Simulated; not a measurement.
Abstraction of F: C2H3F3 + C3H5 → C2H3F2 + C3H5F

Species: C2H3F3 `FCC(F)F`, singlet; C3H5 (cyclopropyl) `[CH]1CC1`, doublet; C2H3F2 `[CH2]C(F)F`, doublet; C3H5F `FC1CC1`, singlet. A radical takes F: the energy is the difference in strength between two C–F bonds in different surroundings.

Shapes, held fixed at every level: PBE0-D4/def2-TZVP. Flexible molecules stand in one conformer, not always the lowest. Programs: an electronic-structure code. The zero-point and thermal change to 298 K, harmonic and unscaled (PBE0-D4/def2-TZVP), is -2.9 kJ/mol.

```tsv
level	kind	ΔH(298 K) (kJ/mol)	less CCSD(T)/CBS estimate
HF/def2-SVP	Hartree–Fock	-35.0	-0.6
BHLYP-D4/def2-TZVPP	global hybrid	-36.4	-2.0
PBE0-D4/def2-TZVPP	global hybrid	-34.8	-0.4
B2PLYP/def2-TZVPP	double hybrid	-35.3	-0.9
CCSD(T)/def2-SVP	coupled cluster or CI	-32.5	+1.9
CCSD/def2-SVP	coupled cluster or CI	-32.9	+1.5
CCSD/def2-TZVPP	coupled cluster or CI	-35.4	-1.0
CCSD(T)/CBS estimate	coupled cluster or CI	-34.4	0.0
```

The highest level, CCSD(T)/CBS estimate, gives ΔH(298 K) = -34.4 kJ/mol; the levels span -36.4 to -32.5. The column of differences is taken from that level and isn't an error. No measured value is set beside it here. Open shells run unrestricted. The CBS estimate extrapolates MP2 from def2-TZVPP and def2-QZVPP and adds CCSD(T) − MP2 in the triple-zeta set, cores frozen.

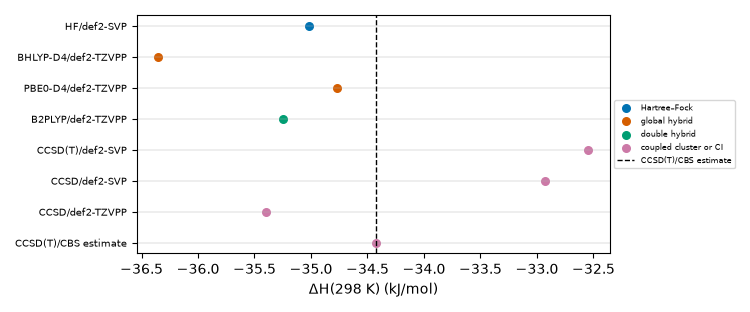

The values of the table, level by level.

Run times: 24 of the runs behind this (inputs of 7 to 9 atoms) took 1.4 to 71 s of wall time each (median 3.1 s), on 2 threads of AMD EPYC 7R13 (where recorded), plus one NVIDIA H100 GPU for one of the runs. Some hosts and some GPUs were shared with other jobs. The program was a development build.
